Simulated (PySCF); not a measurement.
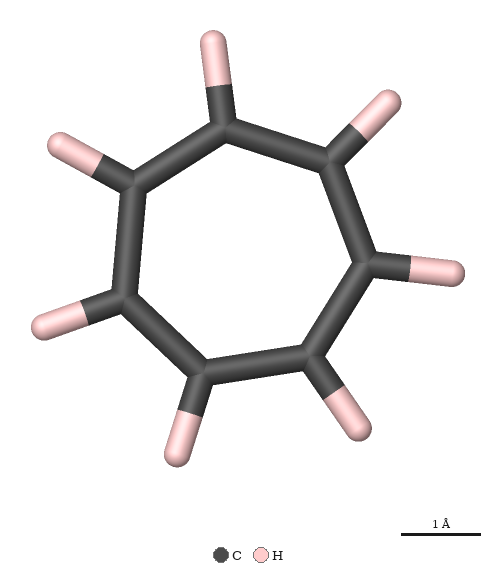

Starting structure of C7H7 (charge +1). A stick model, seen at a tilt.

The start comes from GFN2-xTB. Its atoms were then displaced at random by about 0.01 Å.

Computed with PySCF, PBE0-D3(BJ)/def2-SVP geometry optimisation, gas phase.

```xyz
14

C    -1.3237    0.8450   -0.0715
C    -1.5252   -0.5136   -0.0506
C    -0.5708   -1.5076    0.0046
C     0.8661   -1.3659    0.0579
C     1.5863   -0.2074    0.0543
C     1.1447    1.1227    0.0146
C    -0.1470    1.5924   -0.0474
H    -2.2378    1.4646   -0.1291
H    -2.5490   -0.8474   -0.0600
H    -0.9256   -2.5256    0.0357
H     1.3872   -2.2963    0.1138
H     2.6694   -0.3355    0.1187
H     1.8974    1.8838    0.0238
H    -0.2792    2.6755   -0.0724
```

### What does the optimiser find from here?

The largest moves after the best rigid fit, 0.039 Å, are those of C1 and H13. By element the largest moves are C 0.039 Å, H 0.038 Å. Some distances before and after: C3–C4 1.445 → 1.397 Å, C4–C5 1.364 → 1.397 Å, C4–H11 1.068 → 1.094 Å, C1–C2 1.374 → 1.397 Å. Among the angles between lasting bonds that change: C5–C4–H11 118.8° → 115.7°, C2–C1–C7 130.8° → 128.5°, C7–C1–H8 113.5° → 115.7°. The energy falls by 13.9 kJ/mol in 7 geometry steps.

History of the run:

| step | E − E(0), kJ/mol |
| --- | --- |
| 0 | 0.00 |
| 1 | -7.39 |
| 2 | -12.18 |
| 3 | -13.09 |
| 4 | -13.70 |
| 5 | -13.87 |
| 6 | -13.85 |
| 7 | -13.89 |

The structure at the end:

```xyz
14

C    -1.3510    0.8719   -0.0760
C    -1.5258   -0.5135   -0.0446
C    -0.5519   -1.5126    0.0196
C     0.8372   -1.3740    0.0640
C     1.5957   -0.2011    0.0628
C     1.1518    1.1223    0.0164
C    -0.1593    1.5996   -0.0467
H    -2.2691    1.4654   -0.1283
H    -2.5628   -0.8621   -0.0738
H    -0.9270   -2.5406    0.0343
H     1.4064   -2.3077    0.1080
H     2.6808   -0.3372    0.1044
H     1.9351    1.8865    0.0297
H    -0.2671    2.6882   -0.0775
```

The PBE0-D3(BJ)/def2-SVP geometry optimisation behind this (14 atoms in its input) took 47 s (wall time) on one thread of AMD EPYC 7B13, with a peak memory of 0.53 GiB. The host was shared, so the time is rough.
